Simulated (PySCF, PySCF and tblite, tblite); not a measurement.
**C7H10OS: conformers and averaged spectra**

Which conformers does C7H10OS (`C#C[C@H]1CC[S@](=O)CC1`) populate, and what do their averaged NMR parameters look like?

Programs: PySCF 2.14.0 with density-fitted response routines of our own, and tblite 0.8.0. All values are computed, except where a source is named. Atoms count from 0 throughout.

## 1. The starting structure

19 atoms, charge 0, multiplicity 1; geometry from: MMFF94s geometry.

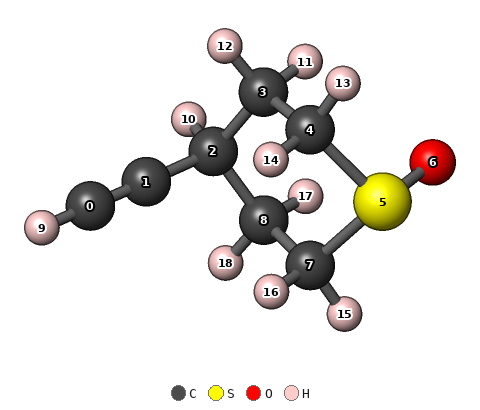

The starting geometry (carbon dark grey, sulfur yellow, oxygen red, hydrogen pink), atoms numbered.

## 2. GFN2-xTB relaxation, conformer 1

What the job is given:

```
{"job": {"xc": "GFN2-xTB", "basis": "xTB", "kind": "relax"}, "charge": 0, "multiplicity": 1}
C      2.866800     0.344400     0.735900
C      1.897400     0.211600     0.013700
C      0.738400     0.031100    -0.857300
C      0.037300    -1.303500    -0.612400
C     -0.673200    -1.392600     0.748600
S     -2.015500    -0.173200     0.878300
O     -2.910200    -0.327900    -0.312100
C     -0.955400     1.287700     0.608300
C     -0.231000     1.217600    -0.732700
H      3.707200     0.470600     1.368300
H      1.100300     0.020500    -1.894900
H     -0.687700    -1.499700    -1.408100
H      0.771200    -2.120000    -0.649300
H     -1.123400    -2.379900     0.858600
H      0.014600    -1.232900     1.579600
H     -1.621600     2.159300     0.640700
H     -0.263800     1.373000     1.446800
H     -0.973400     1.159900    -1.546300
H      0.312200     2.163400    -0.873100
```

Command:

```sh
OMP_NUM_THREADS=1 python ens_run.py task.json out
```

This one command runs the whole study; its stages follow in the order run.

Output:

```text
step      E/eV     max force
  0    -743.37264    1.787
  1    -743.36754    4.752
  2    -743.44633    1.225
  3    -743.46262    0.629
  4    -743.47025    0.255
  5    -743.47695    0.301
  6    -743.48154    0.247
  7    -743.48447    0.154
  8    -743.48662    0.117
  9    -743.48897    0.172
 10    -743.49141    0.205
 11    -743.49397    0.180
 12    -743.49655    0.126
 13    -743.49929    0.124
 14    -743.50223    0.154
 15    -743.50511    0.181
 16    -743.50768    0.158
 17    -743.50988    0.108
 18    -743.51172    0.099
 19    -743.51307    0.071
 20    -743.51386    0.059
 21    -743.51432    0.052
 22    -743.51478    0.053
 23    -743.51539    0.064
 24    -743.51605    0.061
 25    -743.51658    0.049
 26    -743.51694    0.046
 27    -743.51724    0.042
 28    -743.51757    0.040
 29    -743.51795    0.052
 30    -743.51837    0.060
 31    -743.51886    0.058
 32    -743.51934    0.065
 33    -743.51970    0.055
 34    -743.51995    0.052
 35    -743.52019    0.047
 36    -743.52049    0.046
 37    -743.52083    0.053
 38    -743.52113    0.045
 39    -743.52134    0.040
 40    -743.52134    0.040
 41    -743.52143    0.035
 42    -743.52169    0.021
 43    -743.52173    0.025
 44    -743.52180    0.068
 45    -743.52189    0.035
 46    -743.52194    0.032
 47    -743.52203    0.026
 48    -743.52209    0.030
 49    -743.52218    0.028
 50    -743.52225    0.019
 51    -743.52233    0.020
 52    -743.52240    0.021
 53    -743.52248    0.023
 54    -743.52255    0.018
 55    -743.52261    0.016
 56    -743.52265    0.016
 57    -743.52269    0.019
 58    -743.52273    0.019
 59    -743.52277    0.012
 60    -743.52279    0.011
 61    -743.52281    0.010
 62    -743.52283    0.013
 63    -743.52285    0.011
 64    -743.52288    0.010
 65    -743.52290    0.012
 66    -743.52292    0.014
 67    -743.52294    0.010
 68    -743.52295    0.009
 69    -743.52296    0.007
 70    -743.52297    0.011
 71    -743.52298    0.012
 72    -743.52299    0.009
 73    -743.52301    0.007
 74    -743.52301    0.007
 75    -743.52302    0.008
 76    -743.52303    0.009
 77    -743.52305    0.009
 78    -743.52306    0.006
 79    -743.52306    0.006
 80    -743.52307    0.007
 81    -743.52307    0.005
 82    -743.52308    0.005
 83    -743.52308    0.004
 84    -743.52308    0.004
 85    -743.52309    0.005
 86    -743.52309    0.004
 87    -743.52309    0.004
```

Relaxing gained 0.150 eV and moved the atoms by 0.12 Å on average (rms).

GFN2-xTB relaxation, conformer 2:

What the job is given:

```
{"job": {"xc": "GFN2-xTB", "basis": "xTB", "kind": "relax"}, "charge": 0, "multiplicity": 1}
C      3.004000    -1.720800     0.547500
C      2.020000    -1.104700     0.178100
C      0.842400    -0.364200    -0.255500
C     -0.423300    -1.225200    -0.113600
C     -1.681900    -0.521100    -0.567900
S     -2.040400     0.923700     0.466900
O     -3.145000     1.693500    -0.189600
C     -0.475200     1.788600     0.089200
C      0.722900     0.954100     0.523800
H      3.852800    -2.259400     0.872200
H      0.958500    -0.124100    -1.325100
H     -0.304500    -2.155800    -0.690000
H     -0.543200    -1.545900     0.951300
H     -1.586300    -0.192000    -1.618700
H     -2.546500    -1.180500    -0.501700
H     -0.452900     1.999600    -0.976100
H     -0.497400     2.740700     0.625100
H      1.626900     1.546100     0.370100
H      0.659400     0.756500     1.606600
```

Output:

```text
step      E/eV     max force
  0    -743.34261    2.088
  1    -743.30981    5.828
  2    -743.42124    1.228
  3    -743.43630    0.690
  4    -743.44348    0.215
  5    -743.44722    0.227
  6    -743.45181    0.311
  7    -743.45502    0.246
  8    -743.45718    0.125
  9    -743.45833    0.100
 10    -743.45896    0.074
 11    -743.45945    0.076
 12    -743.45989    0.058
 13    -743.46027    0.067
 14    -743.46069    0.067
 15    -743.46117    0.063
 16    -743.46165    0.069
 17    -743.46201    0.046
 18    -743.46225    0.037
 19    -743.46225    0.037
 20    -743.46235    0.030
 21    -743.46247    0.166
 22    -743.46260    0.076
 23    -743.46267    0.024
 24    -743.46271    0.014
 25    -743.46278    0.031
 26    -743.46281    0.021
 27    -743.46284    0.013
 28    -743.46286    0.017
 29    -743.46289    0.023
 30    -743.46292    0.017
 31    -743.46295    0.016
 32    -743.46298    0.014
 33    -743.46301    0.015
 34    -743.46303    0.014
 35    -743.46306    0.015
 36    -743.46308    0.012
 37    -743.46310    0.011
 38    -743.46311    0.008
 39    -743.46312    0.008
 40    -743.46314    0.007
 41    -743.46315    0.008
 42    -743.46315    0.007
 43    -743.46316    0.008
 44    -743.46317    0.010
 45    -743.46319    0.013
 46    -743.46321    0.014
 47    -743.46324    0.013
 48    -743.46326    0.011
 49    -743.46329    0.010
 50    -743.46331    0.009
 51    -743.46332    0.006
 52    -743.46332    0.005
 53    -743.46333    0.005
 54    -743.46333    0.005
 55    -743.46333    0.008
 56    -743.46334    0.008
 57    -743.46334    0.006
 58    -743.46335    0.006
 59    -743.46335    0.005
 60    -743.46336    0.008
 61    -743.46336    0.009
 62    -743.46336    0.005
 63    -743.46337    0.003
```

The energy fell by 0.121 eV, and the atoms moved 0.04 Å (root mean square).

## 3. Shieldings, conformer 1: KT2/6-31G*

What the job is given:

```
{"job": {"xc": "KT2", "basis": "6-31G*", "kind": "nmr", "pop": true}, "charge": 0, "multiplicity": 1}
C      2.717792     0.336804     0.841453
C      1.829378     0.200517     0.051179
C      0.727446     0.033991    -0.880930
C      0.011740    -1.303861    -0.643864
C     -0.593526    -1.388806     0.741794
S     -1.980151    -0.166932     0.899212
O     -2.778723    -0.315693    -0.320563
C     -0.883649     1.299596     0.604079
C     -0.259095     1.205837    -0.772346
H      3.512528     0.457169     1.515646
H      1.144411     0.026937    -1.895927
H     -0.795772    -1.406286    -1.374072
H      0.714770    -2.127592    -0.791568
H     -1.030607    -2.371057     0.917695
H      0.124847    -1.162219     1.526735
H     -1.521560     2.179012     0.684461
H     -0.141982     1.311240     1.399847
H     -1.062035     1.059702    -1.500121
H      0.254385     2.140892    -1.010175
```

Output:

```text
coarse grid: 16512 points
cycle   1  E = -755.0373145476  dE =  1.390e+00  |g| = 1.041e+00  |ddm| = 4.490e+00
cycle   2  E = -752.6994841055  dE =  2.338e+00  |g| = 3.114e+00  |ddm| = 7.711e+00
cycle   3  E = -755.1956279239  dE = -2.496e+00  |g| = 5.516e-01  |ddm| = 7.355e+00
cycle   4  E = -755.2635420836  dE = -6.791e-02  |g| = 2.730e-01  |ddm| = 1.151e+00
cycle   5  E = -755.2791741873  dE = -1.563e-02  |g| = 1.119e-01  |ddm| = 4.391e-01
cycle   6  E = -755.2815828141  dE = -2.409e-03  |g| = 6.156e-02  |ddm| = 1.572e-01
cycle   7  E = -755.2825647316  dE = -9.819e-04  |g| = 1.301e-02  |ddm| = 6.167e-02
cycle   8  E = -755.2826083522  dE = -4.362e-05  |g| = 3.695e-03  |ddm| = 1.985e-02
cycle   9  E = -755.2826115673  dE = -3.215e-06  |g| = 7.520e-04  |ddm| = 5.514e-03
final grid: 155136 points
cycle  10  E = -755.1139955769  dE = -1.450e-04  |g| = 1.608e-02  |ddm| = 1.036e-01
cycle  11  E = -755.1138206558  dE =  1.749e-04  |g| = 3.196e-02  |ddm| = 5.043e-02
cycle  12  E = -755.1140437812  dE = -2.231e-04  |g| = 7.076e-03  |ddm| = 3.839e-02
cycle  13  E = -755.1140569187  dE = -1.314e-05  |g| = 8.888e-04  |ddm| = 8.705e-03
cycle  14  E = -755.1140570966  dE = -1.780e-07  |g| = 3.823e-04  |ddm| = 1.222e-03
cycle  15  E = -755.1140571260  dE = -2.935e-08  |g| = 1.658e-04  |ddm| = 6.272e-04
cycle  16  E = -755.1140571330  dE = -6.977e-09  |g| = 2.239e-05  |ddm| = 2.673e-04
cycle  17  E = -755.1140571331  dE = -1.166e-10  |g| = 6.834e-06  |ddm| = 3.513e-05
converged SCF energy = -755.1140571331

GIAO shielding tensors (ppm)
atom      isotropic    diamagn.    paramagn.     s11        s22        s33       span
  0 C      134.746     279.476    -144.731     71.072     76.940    256.225    185.152
  1 C      125.103     246.610    -121.507     36.491     49.318    289.501    253.011
  2 C      166.123     248.531     -82.408    157.048    163.422    177.899     20.850
  3 C      172.600     246.820     -74.220    153.825    166.141    197.833     44.008
  4 C      148.533     255.263    -106.731    126.287    143.810    175.501     49.214
  5 S      279.552    1050.781    -771.229    111.579    187.459    539.618    428.039
  6 O      303.099     395.431     -92.332     95.685    323.719    489.892    394.206
  7 C      148.543     255.272    -106.728    126.316    143.822    175.493     49.177
  8 C      172.608     246.822     -74.214    153.847    166.137    197.840     43.993
  9 H       30.919      33.000      -2.082     25.738     26.036     40.981     15.243
 10 H       29.278      28.477       0.802     25.242     27.482     35.110      9.868
 11 H       29.167      30.412      -1.245     25.493     28.558     33.452      7.959
 12 H       30.701      29.702       0.998     25.671     28.652     37.779     12.108
 13 H       30.080      30.424      -0.344     25.816     28.450     35.974     10.158
 14 H       29.294      32.257      -2.963     25.459     29.983     32.440      6.981
 15 H       30.080      30.424      -0.344     25.815     28.450     35.976     10.161
 16 H       29.295      32.258      -2.964     25.460     29.984     32.440      6.980
 17 H       29.168      30.413      -1.245     25.494     28.558     33.451      7.957
 18 H       30.701      29.701       1.000     25.669     28.654     37.780     12.110
```

Run time: 39 s. Hardware: 1 thread of Arm Neoverse V2, shared host.

This run: HOMO -5.10 eV, LUMO 0.30 eV; dipole 2.86 D.

## 4. Single-point energy, conformer 1: PBE0/def2-SVP

The job, as its differences from that of step 3:

```diff
@@ -1,2 +1,2 @@
-{"job": {"xc": "KT2", "basis": "6-31G*", "kind": "nmr", "pop": true}, "charge": 0, "multiplicity": 1}
+{"job": {"xc": "PBE0", "basis": "def2-SVP", "kind": "sp"}, "charge": 0, "multiplicity": 1}
 C      2.717792     0.336804     0.841453
```

Output:

```text
coarse grid: 16512 points
cycle   1  E = -744.8754078411  dE =  1.515e+00  |g| = 8.905e-01  |ddm| = 4.848e+00
cycle   2  E = -744.1790850672  dE =  6.963e-01  |g| = 2.021e+00  |ddm| = 4.673e+00
cycle   3  E = -745.0294033299  dE = -8.503e-01  |g| = 2.374e-01  |ddm| = 3.892e+00
cycle   4  E = -745.0412776414  dE = -1.187e-02  |g| = 1.107e-01  |ddm| = 4.642e-01
cycle   5  E = -745.0441468058  dE = -2.869e-03  |g| = 3.283e-02  |ddm| = 1.751e-01
cycle   6  E = -745.0443615722  dE = -2.148e-04  |g| = 1.550e-02  |ddm| = 4.593e-02
cycle   7  E = -745.0444216736  dE = -6.010e-05  |g| = 2.779e-03  |ddm| = 1.492e-02
cycle   8  E = -745.0444236892  dE = -2.016e-06  |g| = 5.038e-04  |ddm| = 3.904e-03
final grid: 155136 points
cycle   9  E = -745.1403071529  dE = -6.281e-05  |g| = 1.007e-02  |ddm| = 7.487e-02
cycle  10  E = -745.1402720686  dE =  3.508e-05  |g| = 1.585e-02  |ddm| = 3.698e-02
cycle  11  E = -745.1403313754  dE = -5.931e-05  |g| = 2.972e-03  |ddm| = 2.535e-02
cycle  12  E = -745.1403332381  dE = -1.863e-06  |g| = 5.013e-04  |ddm| = 3.988e-03
cycle  13  E = -745.1403332909  dE = -5.275e-08  |g| = 1.986e-04  |ddm| = 7.777e-04
cycle  14  E = -745.1403332983  dE = -7.437e-09  |g| = 1.104e-04  |ddm| = 2.887e-04
cycle  15  E = -745.1403333012  dE = -2.882e-09  |g| = 1.626e-05  |ddm| = 1.241e-04
cycle  16  E = -745.1403333013  dE = -6.958e-11  |g| = 3.079e-06  |ddm| = 2.928e-05
converged SCF energy = -745.1403333013
```

It took 17 s on 1 thread of Arm Neoverse V2, shared host.

In short: HOMO -6.47 eV, LUMO 1.04 eV; dipole 3.02 D.

(Continued in part 2 of 2.)
